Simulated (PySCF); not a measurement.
# Geometry relaxation, with input and output: NH$_{3}$

System: NH$_{3}$.
Method: RKS PBE0-D4/def2-TZVP, density fitting (PySCF 2.14.0).

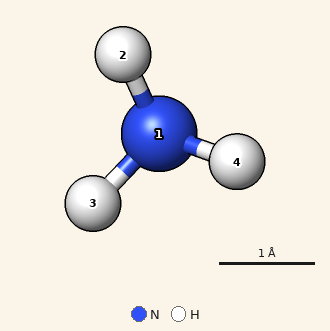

**Figure 1.** The structure as given in the input (ball-and-stick view, seen at a tilt; atoms are numbered from 1 in the order of the input). Bond lengths as drawn: H–N 1.01 to 1.02 Å.

### Input
```python
import json, numpy as np
from pyscf import gto, scf, dft, mp, cc
EV, BOHR = 27.211386245988, 0.529177210903
mol = gto.M(atom="""
N 1.198025 0.848163 0.713319
H 1.099844 1.662432 1.308998
H 1.577984 0.087375 1.264982
H 1.851626 1.069420 -0.034615
""", basis="def2-tzvp", charge=0, spin=0, max_memory=8670, verbose=0)
def mean_field(mol, dm=None):
    mf = dft.RKS(mol, xc="pbe0").density_fit()
    mf.conv_tol = 1e-9; mf.grids.level = 4
    mf.kernel(dm0=dm)
    if not mf.converged: mf = mf.newton().run(mf.mo_coeff, mf.mo_occ)
    assert mf.converged
    return mf
def d4(mol):
    from pyscf.dispersion.dftd4 import DFTD4Dispersion
    real = gto.M(atom=[(mol.atom_pure_symbol(i), mol.atom_coord(i)) for i in range(4)], unit='B', charge=mol.charge, spin=None, basis='def2-svp', verbose=0)
    r = DFTD4Dispersion(real, xc="pbe0", atm=True).get_dispersion(grad=True); return r["energy"], r["gradient"]
def energy_and_gradient(mol, dm=None):
    mf = mean_field(mol, dm); e, g = d4(mol)
    return mf, (mf.e_tot + e) * EV, (mf.nuc_grad_method().kernel()[:4] + g) * EV / BOHR
out = {}
# rational-function steps on a BFGS-updated Hessian; the first Hessian (eV/A^2) comes from GFN2-xTB
H = np.load("h0.npy"); x = mol.atom_coords(unit="A").ravel(); dm = old = None; trust = 0.2; steps = []
for it in range(90):
    mol.set_geom_(x.reshape(-1, 3), unit="A"); mf, e, g = energy_and_gradient(mol, dm); g = g.ravel(); dm = mf.make_rdm1()
    print(f"relax step {it + 1}: E = {e:.6f} eV, largest force component {abs(g).max():.4f} eV/A", flush=True); steps.append([e, x.reshape(-1, 3).tolist(), (-g).reshape(-1, 3).tolist()])
    if abs(g).max() < 0.008: out['converged'] = True; break
    if old is not None:
        s, z = x - old[0], g - old[1]
        if s @ z > 1e-8: H = H + np.outer(z, z) / (s @ z) - np.outer(H @ s, H @ s) / (s @ H @ s)
        trust = max(0.03, trust / 2) if e > old[2] + 1e-4 else min(0.35, trust * 1.3)
    w, V = np.linalg.eigh(H); w = np.maximum(abs(w), 0.08); f = V.T @ g; M = np.diag(np.append(w, 0.0)); M[-1, :-1] = M[:-1, -1] = f
    dx = V @ (-f / (w - np.linalg.eigvalsh(M)[0])); big = np.linalg.norm(dx.reshape(-1, 3), axis=1).max(); dx *= min(1, trust / big)
    old = (x, g, e); x = x + dx
out.update(energy=e, forces=steps[-1][2], positions=steps[-1][1], steps=steps)
out['s2'] = mf.spin_square()[0]; out['nelec'] = mol.nelec
print(f"Total energy {out['energy']:.6f} eV, <S^2> {out['s2']:.4f}")
json.dump(out, open("out.json", "w"), default=float)
```

Machine: 4 threads of Intel Xeon @ 2.50GHz, 180 GiB of memory available, shared host.

Command:
```bash
OMP_NUM_THREADS=4 python run.py
```

### The program's output
```
relax step 1: E = -1537.804309 eV, largest force component 0.2987 eV/A
relax step 2: E = -1537.809131 eV, largest force component 0.0577 eV/A
relax step 3: E = -1537.809354 eV, largest force component 0.0105 eV/A
relax step 4: E = -1537.809357 eV, largest force component 0.0072 eV/A
```

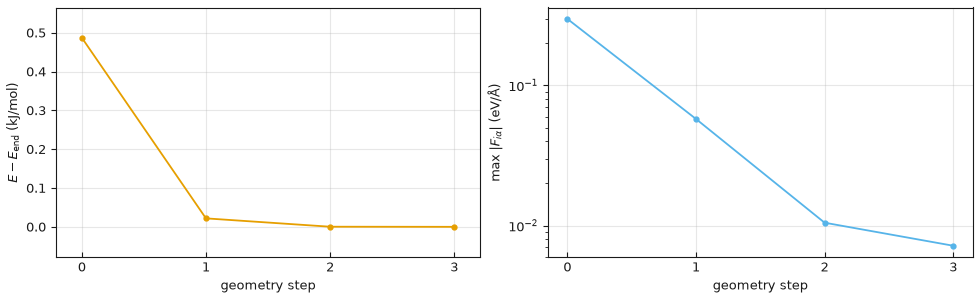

**Figure 2.** Progress of the relaxation, step by step (the first geometry is step 0 here and step 1 in the log).

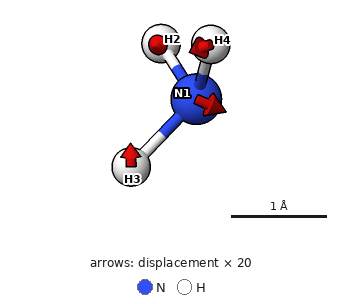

**Figure 3.** The starting structure with the displacements as red arrows, magnified 20 times (ball-and-stick view, seen at a tilt). The two geometries are laid on each other by the best rigid fit. Over 3 geometry steps the energy falls by 0.49 kJ/mol. Largest force component: 0.3 eV/Å at the start, 0.0072 eV/Å at the end. The atom that moves furthest after the best rigid fit is N1 (0.018 Å). By element the largest moves are N 0.018 Å, H 0.015 Å. Among the contacts that change: N1–H4 1.018 → 1.012 Å. (Atoms are counted from 1 in the order of the input.)

```
Total energy -1537.809357 eV, <S^2> 0.0000
```

### Trajectory as extended XYZ (Å, eV, eV/Å), 4 frames, from step=1 to step=4
```
4
Properties=species:S:1:pos:R:3:forces:R:3 step=1 energy=-1537.80431
N     1.1980    0.8482    0.7133   -0.0101   0.0137  -0.1657
H     1.0998    1.6624    1.3090    0.1041  -0.1088  -0.0657
H     1.5780    0.0874    1.2650    0.0338   0.1538  -0.0674
H     1.8516    1.0694   -0.0346   -0.1277  -0.0586   0.2987
4
Properties=species:S:1:pos:R:3:forces:R:3 step=2 energy=-1537.80913
N     1.1862    0.8453    0.7072   -0.0577  -0.0196  -0.0038
H     1.1077    1.6576    1.3060    0.0229  -0.0082  -0.0029
H     1.5822    0.0965    1.2614    0.0131   0.0205  -0.0021
H     1.8514    1.0682   -0.0220    0.0216   0.0073   0.0088
4
Properties=species:S:1:pos:R:3:forces:R:3 step=3 energy=-1537.80935
N     1.1820    0.8444    0.7041    0.0105   0.0056  -0.0104
H     1.1085    1.6560    1.3052   -0.0011  -0.0009   0.0010
H     1.5804    0.0980    1.2603   -0.0004  -0.0017   0.0023
H     1.8567    1.0696   -0.0170   -0.0090  -0.0031   0.0071
4
Properties=species:S:1:pos:R:3:forces:R:3 step=4 energy=-1537.80936
N     1.1820    0.8443    0.7049   -0.0024  -0.0018   0.0072
H     1.1097    1.6564    1.3055    0.0000  -0.0010  -0.0017
H     1.5824    0.0986    1.2608   -0.0010   0.0016  -0.0021
H     1.8535    1.0688   -0.0188    0.0034   0.0012  -0.0035
```

### Key numbers

```tsv
quantity	value
outcome	converged
total energy	−1537.8094 eV
largest force (length of the vector) at the end	0.008 eV/Å
wall time	8 s (CPU time 23 s)
peak memory	0.51 GiB
```
